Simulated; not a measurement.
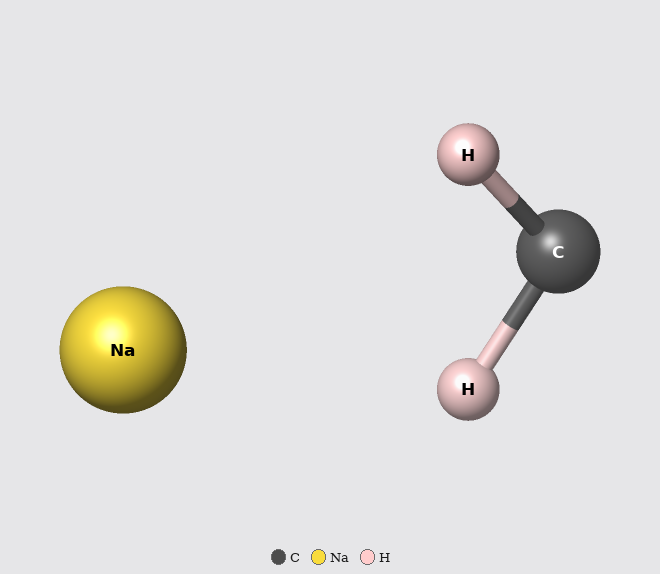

Charge +1, singlet. Computed geometry: PBE0-D4/def2-TZVP optimisation. No frequency run is at hand to confirm it as a minimum. Level of theory: RKS PBE0-D4/def2-TZVPP.

Predict the main results.

The species is CH₂Na⁺.
- HOMO energy (Kohn–Sham orbital): −12.04 eV
- LUMO energy (Kohn–Sham orbital): −8.38 eV
- HOMO–LUMO gap: 3.67 eV

Run time: the PBE0-D4/def2-TZVPP run behind this (4 atoms in its input) needed 0.55 s on 2 threads of Arm Neoverse V2. The host was shared, so the time is rough. The program was a development build.
